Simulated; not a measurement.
## Electronic structure of CHBrFSi (SMILES F/[Si+]=C\Br) (charge +1) in real space

Input file:

```
crystal:
  periodic: [false, false, false]
  atoms:
    - {symbol: C, position_ang: [-2.012660, 1.010852, -2.065381]}
    - {symbol: Br, position_ang: [-3.023261, -0.320695, -1.423995]}
    - {symbol: F, position_ang: [-2.631315, 2.033233, -4.537179]}
    - {symbol: Si, position_ang: [-2.814318, 2.581195, -3.035921]}
    - {symbol: H, position_ang: [-1.004799, 1.037328, -1.609045]}
basis:
  gaussian: {orbitals: def2-TZVPD}
total_charge: 1
hamiltonian: {xc: pbe0}
output: {forces: true, orbitals: {seedname: orbitals}}
```

Run with:

```sh
dft run input.yaml --threads 1 --pin off --max-ram 2610MiB --events-out events.jsonl --progress --plain --runs-dir runs
```

Geometry: B3LYP-D3(BJ)/def2-SVP.

Computed with isolated molecule in a Gaussian basis; Kohn-Sham density functional theory, functional PBE0.

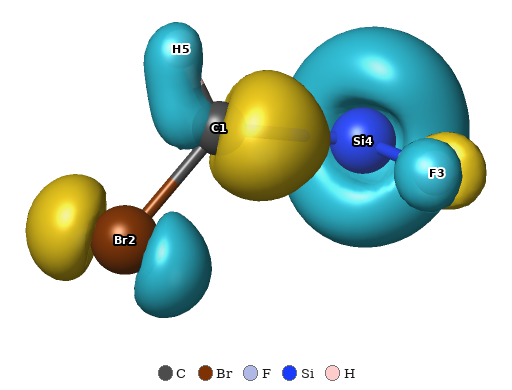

Figure 1. One frontier orbital at ±0.15 Å⁻³ᐟ² (yellow and cyan are the two phases), seen across its widest extent.

**Which orbital is it: HOMO or LUMO?**

The HOMO, at −13.16 eV. It lies mainly on Si4 (about 55 %), C1 (about 20 %), Br2 (about 15 %) and F3 (about 5 %).

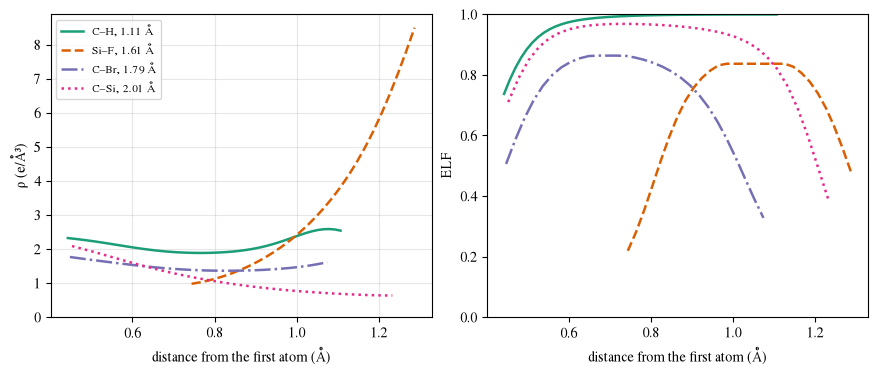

Figure 2. Total electron density and ELF along straight lines between neighbouring atoms. The curves leave out the atomic cores.

**Compare the contacts.**

C–H (1.11 Å): the density is about 2.1 e/Å³ at the midpoint; the ELF climbs to about 1 towards the hydrogen, as it does in any bond to H: an ordinary covalent bond to hydrogen.
Si–F (1.61 Å): ρ is about 1.1 e/Å³ halfway; the ELF peaks at about 0.85 in the valence shell of F, 0.6 Å from its nucleus, and is about 0.45 at the midpoint.
C–Br (1.79 Å): ρ is about 1.4 e/Å³ halfway; the ELF peaks at about 0.85 between the atoms: localised, covalent bonding.
C–Si (2.01 Å): ρ is about 0.76 e/Å³ halfway; the ELF peaks at about 0.95 between the atoms (a shared electron pair).

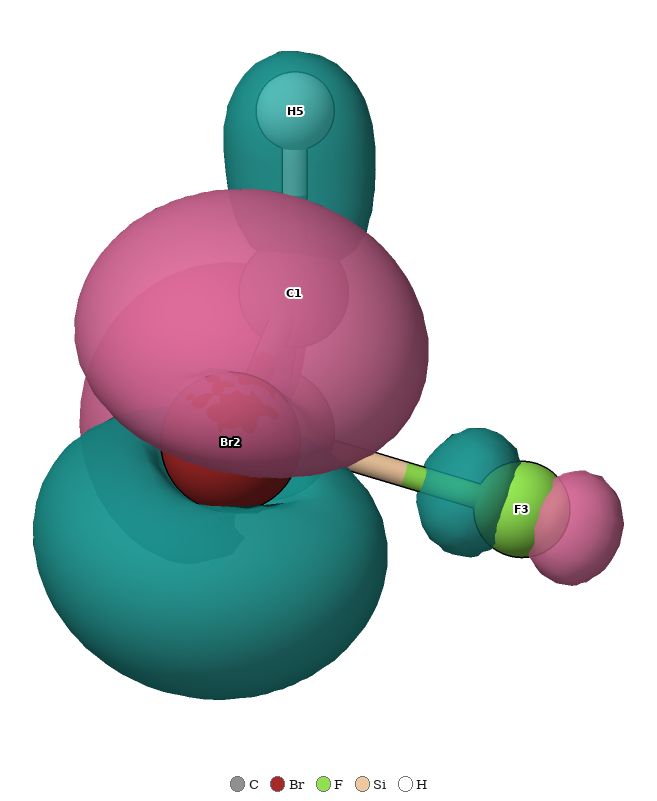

Figure 3. The HOMO−1 at ±0.15 Å⁻³ᐟ² (teal and pink are the two phases), seen at an oblique angle.

**Describe this orbital and give its energy.**

It lies mainly on Br2 (about 70 %) and Si4 (about 15 %); largely a lone pair of Br2. Its energy is −14.92 eV.

Run time: the run behind this (5 atoms in its input) took 25 s on one thread of Intel Xeon at 2.5 GHz (Skylake/Cascade Lake). The host was shared with other jobs. The program was a development build.
